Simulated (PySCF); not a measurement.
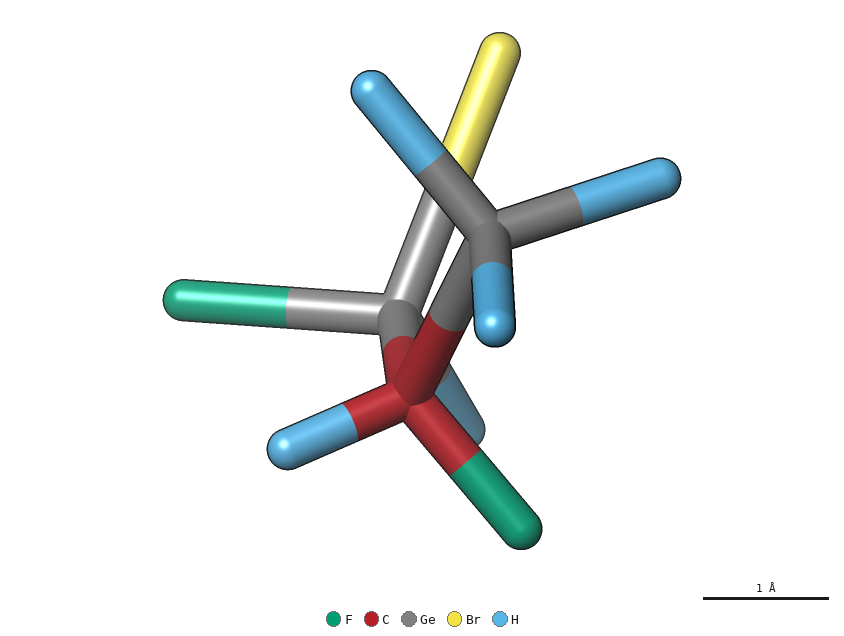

The geometry was computed by an optimisation with GFN2-xTB. No frequency run is at hand to confirm it as a minimum.

Count the atoms of each element.

Answer. CH5BrF2Ge2, 11 atoms: 1 carbon, 5 hydrogen, 1 bromine, 2 fluorine and 2 germanium.

Name functional groups in it.

Answer. Among them: C–F bond.

Count the bonded pairs by element.

Answer. 4 Ge–H, 2 C–Ge, 1 C–F, 1 F–Ge, 1 Br–Ge, 1 C–H.

Write the SMILES.

Answer. F[C@@H]([GeH3])[Ge@@H]([F])[Br]

What is the point group of this geometry?

Answer. C1.

More results for the same structure follow; atom numbers are the same in all pictures, views and colours differ.

### Shape

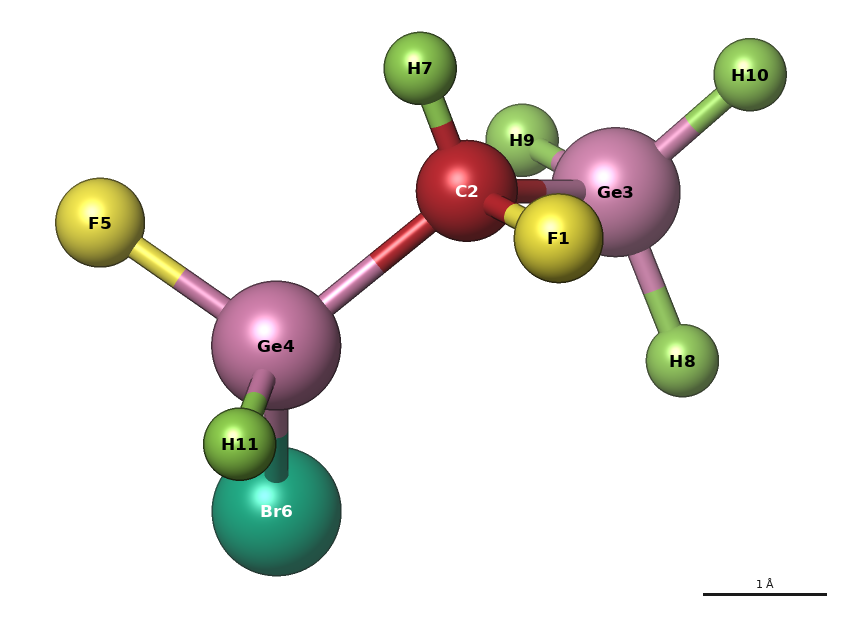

Numbered structure. No frequency run is at hand to confirm it as a minimum.

How are the neighbours of atom 4 arranged?

Answer. Ge4 has 4 neighbours (C2 at 2.01, F5 at 1.76, Br6 at 2.27, H11 at 1.52 Å); the arrangement is tetrahedral.

What is the geometry at Ge3?

Answer. Ge3 has 4 neighbours (C2 at 1.99, H8 at 1.49, H9 at 1.49, H10 at 1.49 Å); the arrangement is tetrahedral.

Describe the coordination of atom 2.

Answer. C2 has 4 neighbours (F1 at 1.39, Ge3 at 1.99, Ge4 at 2.01, H7 at 1.09 Å); the arrangement is tetrahedral.

What is the dihedral angle F1–C2–Ge4–Br6?

Answer. 115° in size, that is anticlinal.

### Electronic properties

No frequency run is at hand to confirm it as a minimum. Properties computed with B3LYP/pcJ-1 (pcSseg-1 on Br) (pcSseg-1 on Ge), gas phase (PySCF 2.14.0).

Computed properties:

- dipole moment: 1.59 D
- HOMO energy (Kohn–Sham orbital): −8.20 eV
- LUMO energy (Kohn–Sham orbital): −0.88 eV
- HOMO–LUMO gap: 7.32 eV

### Spin–spin coupling

No frequency run is at hand to confirm it as a minimum. Level of theory: B3LYP/pcJ-1 (pcSseg-1 on Br) (pcSseg-1 on Ge) indirect spin-spin coupling, non-relativistic, gas phase (PySCF 2.14.0). Isotopes: 13C, 19F, 1H.

Give the spin–spin coupling constants of these pairs, with the number of bonds between them: F1/C2, F1/H7, C2/F5, F5/H11, F1/H8, F1/F5, F1/H9, F1/H11, F1/H10.

```tsv
pair	bonds apart	J (Hz)
F1, C2	1	−248.6
F1, H7	2	56.2
C2, F5	2	2.3
F5, H11	2	41.5
F1, H8	3	4.0
F1, F5	3	−13.1
F1, H9	3	40.3
F1, H11	3	9.8
F1, H10	3	5.9
```

Density functionals are unreliable for couplings to fluorine, so those rows may be far off.

### Quadrupole coupling

No frequency run is at hand to confirm it as a minimum. Electric field gradients from the ground-state density, B3LYP/pcJ-1 (pcSseg-1 on Br) (pcSseg-1 on Ge) (PySCF 2.14.0), non-relativistic apart from any core potentials.

Give the largest field-gradient component, the quadrupole coupling constant and the asymmetry for 73Ge at Ge3 (Q = −196 mb), 73Ge at Ge4 (Q = −196 mb), 79Br at Br6 (Q = 313 mb), 2H at H7 (Q = 2.86 mb), 2H at H8 (Q = 2.86 mb), 2H at H9 (Q = 2.86 mb), 2H at H10 (Q = 2.86 mb).

```csv
atom,V_zz (a.u.),e²qQ/h (MHz),η
Ge3,0.785,−36.2,0.04
Ge4,−1.898,87.4,0.60
Br6,5.033,370.1,0.06
H7,0.284,0.191,0.10
H8,0.163,0.110,0.02
H9,0.163,0.109,0.02
H10,0.162,0.109,0.01
```

The geometry is semi-empirical. Around Br, Ge such bond lengths and angles can be off by a tenth of an ångström or more and by several degrees, and values that hang on the shape move with them.

Timing: the PySCF run behind this (11 atoms in its input) took 2.6 min of wall time on one thread of Arm Neoverse N1, with a peak memory of 1.2 GiB. The host was shared, so the time is rough.
